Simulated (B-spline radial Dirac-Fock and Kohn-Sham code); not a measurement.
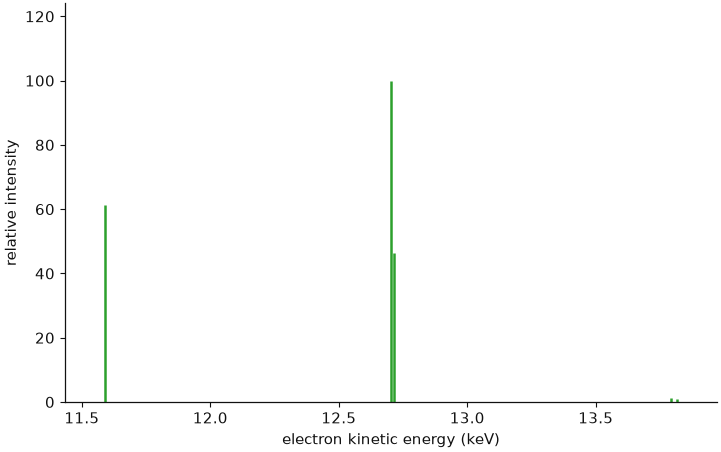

Fig. 1. The Auger multiplet of an L2 hole with both final holes in M23, as sticks. Kinetic energies count from the vacuum level; very weak lines are left out. Lines are named by their largest jj component, which in light atoms can differ from the customary names. System: curium in charge state +4 (Cm⁴⁺) ([Rn] 5f6). Level of theory: Dirac–Fock ΔSCF energies in intermediate coupling of the two holes, Coulomb rates, valence shells as spectators; calculated with a radial B-spline solver.

The strongest line is L2-M2M3 J=2 at 12.704 keV (48 % of the multiplet), followed by L2-M2M2 J=0 at 11.589 keV (29 %), L2-M2M3 J=1 at 12.717 keV (22 %), L2-M3M3 J=0 at 13.791 keV (0.58 %). The lines shown span 11.59 keV to 13.82 keV.
